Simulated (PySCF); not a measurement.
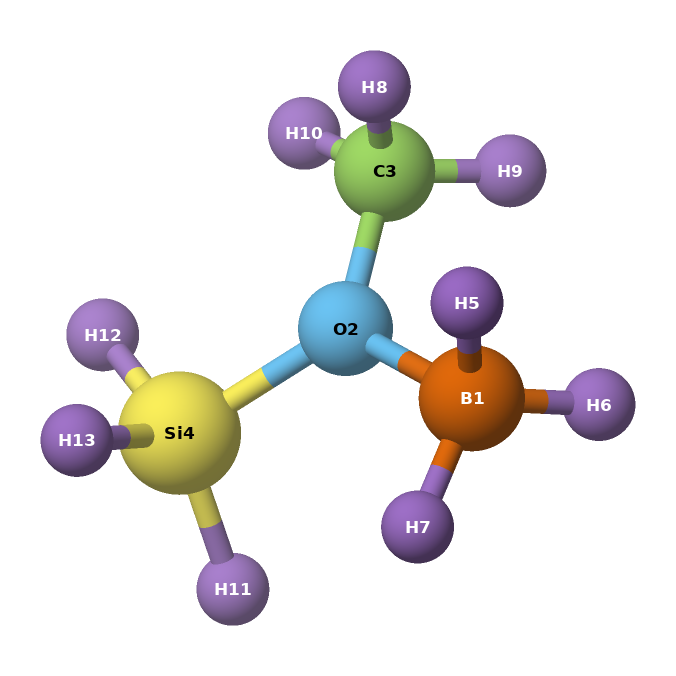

The computed structure is the end point of a GFN2-xTB optimisation. No frequency run is at hand to confirm it as a minimum. Properties computed with B3LYP/pcJ-1 indirect spin-spin coupling, non-relativistic, gas phase (PySCF 2.14.0). Isotopes: 11B, 13C, 1H, 17O, 29Si.

Give the spin–spin coupling constants of these pairs, with the number of bonds between them: B1/H5, B1/O2, B1/H6, O2/Si4, Si4/H13, Si4/H12, B1/Si4, B1/C3, C3/Si4, B1/H12, B1/H13, Si4/H9, Si4/H7, Si4/H8.

```tsv
pair	bonds apart	J (Hz)
B1, H5	1	117.6
B1, O2	1	9.6
B1, H6	1	119.3
O2, Si4	1	−15.5
Si4, H13	1	−260.1
Si4, H12	1	−208.6
B1, Si4	2	−0.7
B1, C3	2	0.7
C3, Si4	2	−0.9
B1, H12	3	2.0
B1, H13	3	0.7
Si4, H9	3	−5.8
Si4, H7	3	−1.5
Si4, H8	3	−0.9
```

The geometry is semi-empirical. Around B, Si such bond lengths and angles can be off by a tenth of an ångström or more and by several degrees, and values that hang on the shape move with them.

Run time: the B3LYP/pcJ-1 indirect spin-spin coupling run behind this (13 atoms in its input) took 59 s of wall time on one thread of Intel Xeon at 2.5 GHz, with a peak memory of 0.81 GiB. The host was shared with other jobs.
